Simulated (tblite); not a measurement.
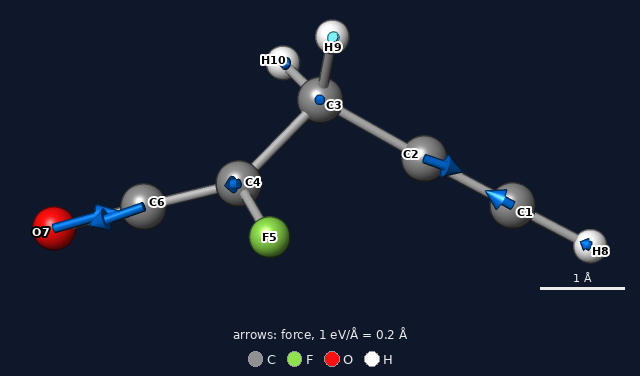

Starting geometry of C$_{5}$H$_{3}$FO with the computed forces as blue arrows. The picture is a ball-and-stick view, seen face on.

Theory: tblite 0.8.0, GFN2-xTB geometry optimisation, gas phase. 

What follows when this structure is relaxed?

Answer. It isn't relaxed: the largest force vector, on O7, is 4.32 eV/Å. The final displacements have little in common with the starting forces (cosine between the two patterns 0.12). O7 moves most after the best rigid fit: 0.46 Å. Largest moves by element: O 0.46 Å, F 0.43 Å, H 0.28 Å, C 0.19 Å. Some distances before and after: C6–O7 1.218 → 1.165 Å, C1–C2 1.221 → 1.196 Å, C1–H8 1.068 → 1.049 Å, C3–H10 1.109 → 1.092 Å. Among the angles between lasting bonds that change: C4–C6–O7 178.7° → 173.9°, C2–C3–C4 107.7° → 110.9°, H9–C3–H10 112.1° → 109.2°. Among other motions, groups turn about C3–C4 by about 20°. After 64 geometry steps the energy has fallen by 0.240 eV. Cost: 0.38 s on 1 thread of Arm Neoverse N1 (shared host).
